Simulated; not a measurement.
The calculation's input:

```
basis:
  gaussian:
    orbitals: def2-TZVPD
crystal:
  periodic: [false, false, false]
  atoms:
    - symbol: C
      position_ang: [0.882529, 0.512854, -0.282701]
    - symbol: Li
      position_ang: [-1.720502, -1.087698, 0.231580]
    - symbol: O
      position_ang: [1.043252, 1.040969, -1.413024]
    - symbol: O
      position_ang: [-0.152641, -0.122645, -0.080485]
total_charge: 1
magnetization:
  spin_polarized: true
  initial_magnetization: 2
hamiltonian:
  xc: {name: PBE0}
output: {forces: true, orbitals: {seedname: orbitals}}
```

Command:

```sh
dft run input.yaml --threads 1 --pin off --max-ram 2610MiB --events-out events.jsonl --progress --plain --runs-dir runs
```

Geometry: B3LYP-D3(BJ)/6-311G**.

Theory: isolated molecule in a Gaussian basis; Kohn-Sham density functional theory, functional PBE0.

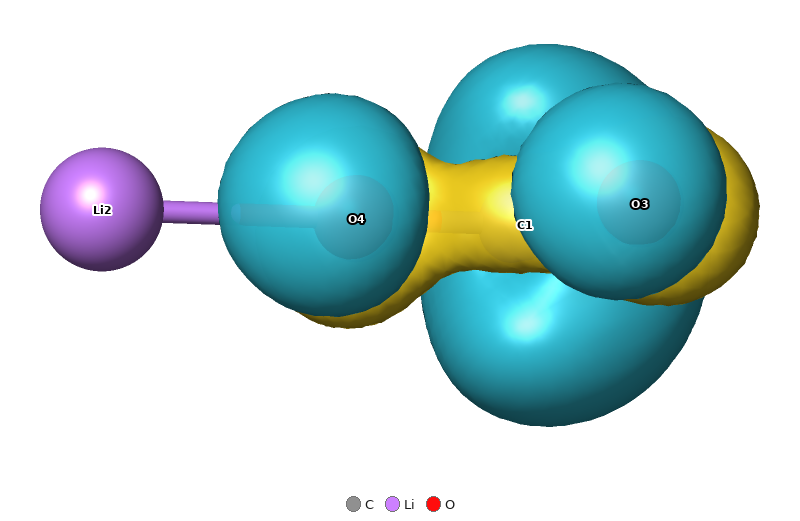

CLiO$_{2}$ (SMILES [Li][O][C+]=O) (charge +1, triplet). The HOMO (α) at ±0.1 Å⁻³ᐟ² (yellow and cyan are the two phases), seen from one side.

Q: Describe this orbital and give its energy.

A: It lies mainly on C1 (about 60 %), O4 (about 20 %) and O3 (about 20 %); it is symmetric in the molecular plane (an in-plane orbital: σ, lone-pair or in-plane π type). Its energy is −13.60 eV.

Run time: the run behind this (4 atoms in its input) needed 4.8 s on one thread of Intel Xeon Platinum 8488C (Sapphire Rapids). The host was shared, and the program was a development build.
